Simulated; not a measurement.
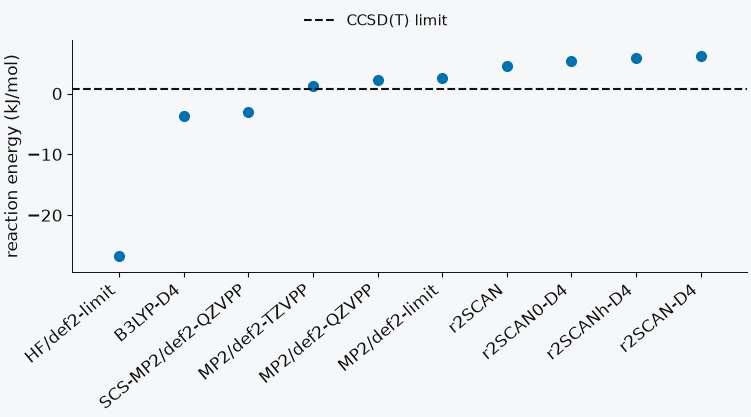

Electronic reaction energy of Al₂SiH₆S ([AlH2][S][AlH][SiH3]) + H₂Se ([SeH2]) → AlH₃Se ([AlH2][SeH]) + AlSiH₅S ([SiH3][AlH][SH]) (SMILES in brackets) at several levels (functionals in def2-TZVPP unless a basis is named), isolated molecules at PBE0-D4 triple-zeta geometries, minima by their frequencies, no zero-point or thermal terms. The line is frozen-core CCSD(T) at the basis limit (MP2 extrapolated from triple and quadruple zeta, plus CCSD(T) less MP2 in a smaller set). No dispersion term is added to r2SCAN. The distance of SCS-MP2/def2-QZVPP, MP2/def2-TZVPP and MP2/def2-QZVPP to the limit includes basis error.

Question: What do zero-point energy and temperature add?

Answer: Zero-point change 0.4 kJ/mol; at 298.15 K and 1 bar the CCSD(T) limit plus thermal terms gives an enthalpy of reaction of 1.0 and a free energy of −9.3 kJ/mol (harmonic PBE0-D4 modes, ideal gas).

Question: Which level comes closest to the line (CCSD(T) limit), and which misses most?

Answer: Closest MP2/def2-TZVPP (1.3 kJ/mol), against 0.7 kJ/mol; farthest HF/def2-limit (−26.7 kJ/mol).

Known limits of this run: no scalar relativity up to krypton; outer-core shells are correlated without core-valence functions, which makes the correlated values less sure; one conformer of each flexible molecule.
